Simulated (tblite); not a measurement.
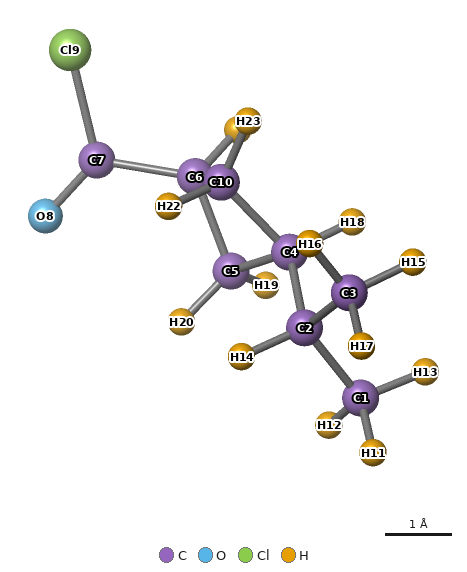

Starting structure of C$_{8}$H$_{13}$ClO. Style: ball-and-stick. Shown from a free direction.

Theory: GFN2-xTB geometry optimisation, gas phase (tblite 0.8.0).

```xyz
23

C    -2.2740   -1.0976   -0.0521
C    -1.3614    0.0891   -0.3543
C    -2.0691    1.3999   -0.0688
C    -0.1051   -0.0030    0.5195
C     0.8873   -1.1625    0.2174
C     2.0377   -0.1850    0.5644
C     3.3610   -0.2873   -0.2525
O     3.5786   -1.1057   -1.1369
Cl    4.5094    0.9122    0.2860
C     1.0566    0.9571    0.1963
H    -3.1940   -1.0399   -0.6617
H    -1.7925   -2.0494   -0.2726
H    -2.5843   -1.1145    1.0134
H    -1.0740    0.0522   -1.4080
H    -2.3691    1.4989    0.9835
H    -1.4394    2.2594   -0.2983
H    -2.9836    1.4884   -0.6778
H    -0.3580    0.0137    1.5993
H     0.8034   -2.0382    0.8592
H     0.8855   -1.4868   -0.8303
H     2.2433   -0.1995    1.6531
H     1.1111    1.2653   -0.8592
H     1.1258    1.8600    0.8319
```

What does the optimiser find from here?

Answer. Over 81 geometry steps the energy falls by 31.0 kJ/mol. O8 moves most after the best rigid fit: 0.69 Å. Largest moves by element: O 0.69 Å, Cl 0.56 Å, H 0.44 Å, C 0.41 Å. Some distances before and after: C6–C7 1.558 → 1.484 Å, C7–O8 1.224 → 1.184 Å, C7–Cl9 1.746 → 1.782 Å, C10–H23 1.106 → 1.087 Å. Bond angles that change, for instance: O8–C7–Cl9 124.4° → 119.6°, C6–C7–O8 125.0° → 129.3°, C7–C6–C10 117.5° → 113.4°.

Step by step:

```tsv
step	E − E(0), kJ/mol
0	0.00
1	-12.61
2	-21.38
3	-23.66
4	-24.69
5	-24.95
6	-25.27
7	-25.44
8	-25.64
9	-25.80
10	-25.92
14	-26.32
17	-26.80
21	-27.41
25	-27.88
29	-28.52
32	-29.12
36	-29.83
40	-30.10
44	-30.43
47	-30.58
51	-30.73
55	-30.80
59	-30.85
62	-30.87
66	-30.89
70	-30.92
74	-30.94
77	-30.95
81	-30.96
```

The structure at the end:

```xyz
23

C    -2.2137   -1.0998   -0.1687
C    -1.2536    0.0741   -0.3483
C    -1.9957    1.3992   -0.1881
C    -0.1136   -0.0223    0.6612
C     0.8702   -1.1948    0.4893
C     2.0504   -0.2163    0.5976
C     3.0375   -0.2585   -0.5091
O     3.0259   -0.9066   -1.4997
Cl    4.3451    0.9224   -0.2447
C     1.0547    0.9661    0.4895
H    -3.0132   -1.0535   -0.9041
H    -1.6925   -2.0462   -0.2872
H    -2.6589   -1.0748    0.8237
H    -0.8274    0.0283   -1.3567
H    -2.4383    1.4670    0.8035
H    -1.3203    2.2406   -0.3204
H    -2.7914    1.4796   -0.9247
H    -0.5224    0.0155    1.6727
H     0.8356   -1.9719    1.2485
H     0.8179   -1.6508   -0.4972
H     2.5642   -0.2362    1.5576
H     1.0713    1.4318   -0.4938
H     1.1636    1.7339    1.2505
```

After the run, drawn alike:

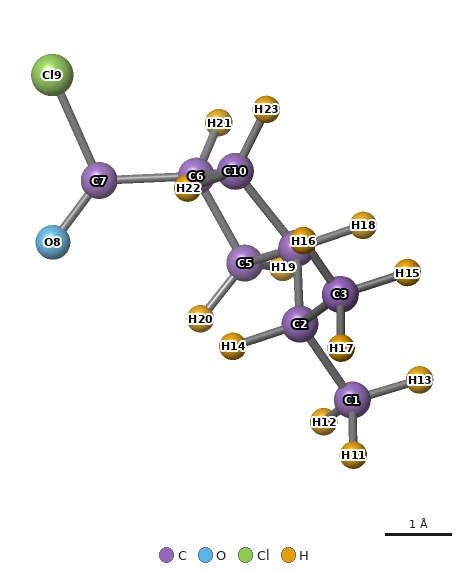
